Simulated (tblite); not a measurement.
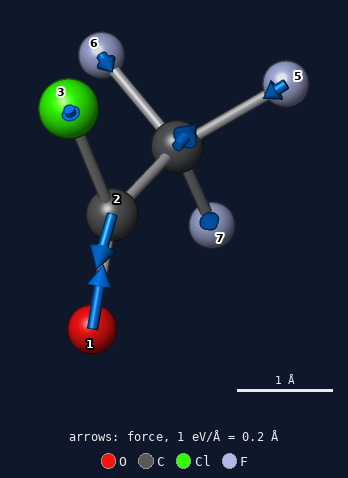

Starting geometry of C$_{2}$OClF$_{3}$ with the computed forces as blue arrows. The picture is a ball-and-stick view, seen from a free direction.

The calculation used GFN2-xTB geometry optimisation, gas phase (tblite). 

> Is this structure relaxed? If not, where do the atoms go?

It isn't relaxed: the largest force vector, on the O atom, is 3.50 eV/Å. The final displacements follow the starting forces only in part (cosine between the two patterns 0.74). The energy falls by 18.7 kJ/mol in 17 geometry steps. The Cl atom moves most after the best rigid fit: 0.051 Å. Largest moves by element: Cl 0.051 Å, O 0.035 Å, F 0.033 Å, C 0.027 Å. Some distances before and after: C–F 1.381 → 1.335 Å, C–Cl 1.770 → 1.724 Å, C–O 1.225 → 1.181 Å, C–C 1.521 → 1.555 Å. Among the angles between lasting bonds that change: F–C–F 105.5° → 107.6°. The run took 0.09 s on 1 thread of Arm Neoverse V1, on a shared host.
